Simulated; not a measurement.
# KBr: the cost of one run

The runs shown are made with an electronic-structure code. PAW datasets, plane waves, zero pressure. These are computed values for a spin-unpolarised cell that may be hypothetical; none is a measurement.

## Step 1: Starting point

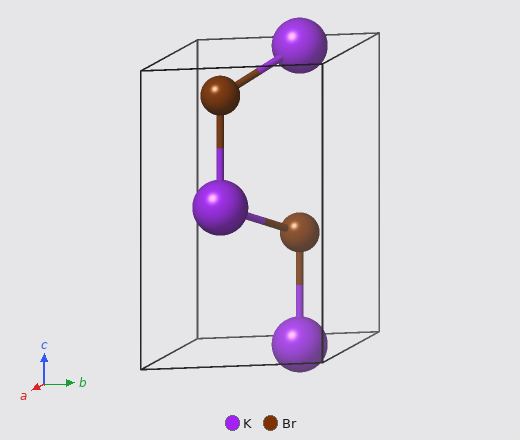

The structure, slightly off an axis: potassium purple, bromine brown.

As a file:

```xyz
4
Lattice="4.9601 0.0000 0.0000 -2.4800 4.2955 0.0000 0.0000 0.0000 8.0998" Properties=species:S:1:pos:R:3 pbc="T T T"
K     0.0000    2.8637    0.0000
K     2.4800    1.4318    4.0499
Br    0.0000    2.8637    3.0374
Br    2.4800    1.4318    7.0873
```

## Step 2: Relaxing with PBE

Contents of input.yaml:

```yaml
crystal:
  lattice:
    - [4.9600534298, 0.0, 0.0]
    - [-2.4800267149, 4.2955322744, 0.0]
    - [0.0, 0.0, 8.0997672509]
  atoms:
    - { symbol: K, position: [0.3333333333, 0.6666666667, 0.0] }
    - { symbol: K, position: [0.6666666667, 0.3333333333, 0.5] }
    - { symbol: Br, position: [0.3333333333, 0.6666666667, 0.375] }
    - { symbol: Br, position: [0.6666666667, 0.3333333333, 0.875] }
kpoints:
  mp_grid: { grid: [6, 6, 4] }
hamiltonian:
  xc: pbe
scf:
  occupations: { method: fermi_dirac, width: 0.02 }
relax:
  f_tol: 0.005
  cell: {}
```

On the command line:

```
$ dft run input.yaml --threads 2 --pin off --max-ram 2211MiB --backend cpu --events-out ev --progress --plain --runs-dir out
```

Q: Estimate wall time and peak memory on 2 threads of Arm Neoverse V1, shared host.

About 37 s, with a peak of 0.39 GiB.
